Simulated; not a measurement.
```xyz
8
charge 0, multiplicity 1
C     0.5893    1.0297    0.8347
C     0.2462   -0.2406    0.6042
F    -1.0849   -2.1957   -1.4122
Al   -0.6328   -0.6465   -1.0605
H     0.3848    1.8204    0.1142
H     1.0892    1.3529    1.7460
H    -0.9454    0.4728   -2.1275
H     0.4846   -0.9732    1.3733
```

Work out the structure from the coordinates.

It has 8 atoms: 2 carbon, 4 hydrogen, 1 aluminium and 1 fluorine (C₂H₄AlF). The point group is Cs. All atoms lie on one plane. Coordination: 2 C trigonal planar; 1 Al trigonal planar.

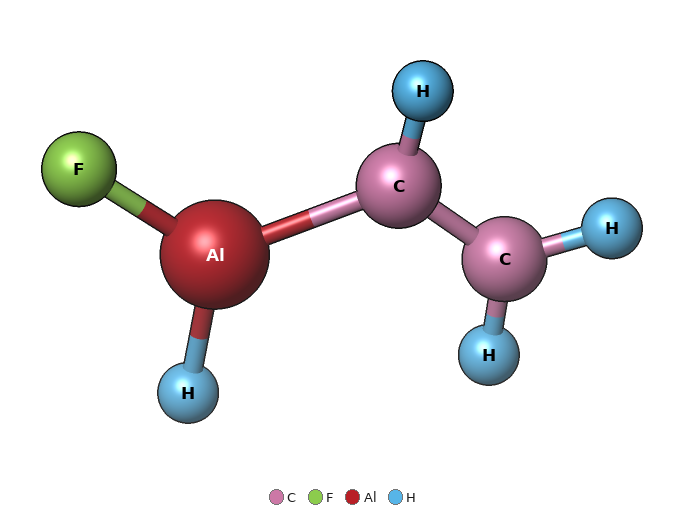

Source: calculation with the program.

Cost: the CCSD(T)/def2-TZVPP run behind this (8 atoms in its input) took 52 s of wall time on 2 threads of Arm Neoverse V1. The host was shared with other jobs. The program was a development build.
